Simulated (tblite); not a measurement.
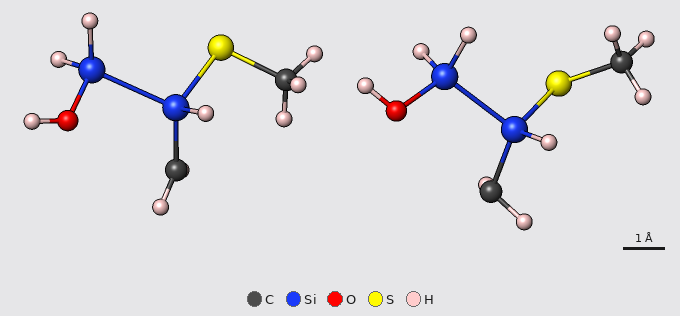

Two geometries of C2H9OSSi2 (multiplicity 2), drawn at one scale. One is the start of a relaxation, the other its converged end. A ball-and-stick model, seen at a tilt.

Theory: GFN2-xTB geometry optimisation, gas phase in tblite 0.8.0. 

> Which of the two is the end point?

The left one is the relaxed one. The atom that moves furthest after the best rigid fit is an H atom (1.42 Å). Largest moves by element: H 1.42 Å, S 1.02 Å, C 0.83 Å, Si 0.57 Å, O 0.38 Å. Some distances before and after: O–Si 1.694 → 1.626 Å, Si–Si 2.259 → 2.316 Å, H–O 0.999 → 0.954 Å, C–H 1.122 → 1.077 Å. Bond angles that change, for instance: Si–Si–O 112.6° → 95.6°, Si–O–H 107.1° → 123.0°, Si–C–H 106.2° → 121.7°. Among other motions, groups turn about S–Si by about 65°. Over 188 geometry steps the energy falls by 98.9 kJ/mol. The run took 1.6 s on 1 thread of Arm Neoverse V1, on a shared host.
